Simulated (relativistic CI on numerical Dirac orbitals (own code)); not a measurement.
```
atom Pt  Z=78  charge=4  electrons=74
nucleus A=195  rms_radius_fm=5.4270
hamiltonian dirac-coulomb  breit=on  qed=on  c_scale=1
orbitals kli  potential=per-configuration
slater_scale 0.9
correlation none
mixing on
configurations
  [Xe] 4f14 5d6
  [Kr] 4d10 4f14 5s2 5p5 5d7
end
absorption O2,3 T=300 lorentz=1 gauss=0.3
crystal_field D4h 10Dq=35750 Ds=2360 Dt=-430
```

Multiplet model: relativistic Dirac–Coulomb–Breit theory, one configuration a step, Slater integrals scaled by 0.9, 300 K, Voigt broadening (Lorentzian 1 eV, Gaussian 0.3 eV full widths), computed with a radial Dirac CI code.

The O₂,₃ X-ray absorption spectrum that results:

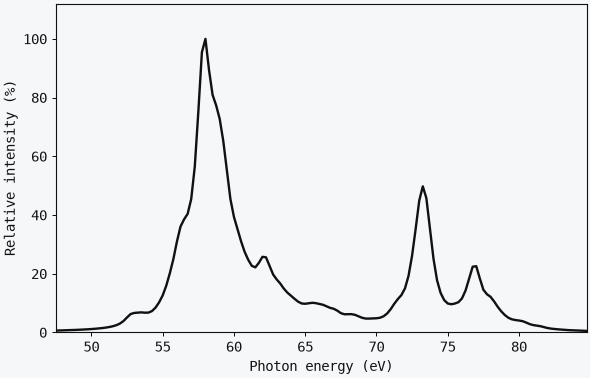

The main maxima lie at 58.0 eV (100), 62.1 eV (26), 73.3 eV (50) and 76.9 eV (23), heights in % of the largest; the centroid is at 63.6 eV. The ground state has S = 0.22.

Limits of the model: free-ion energies, so absolute edge positions are off by a few eV from solids; core and valence shell share one n, so the strongest features autoionise and are far broader and can lie several eV off in experiment.
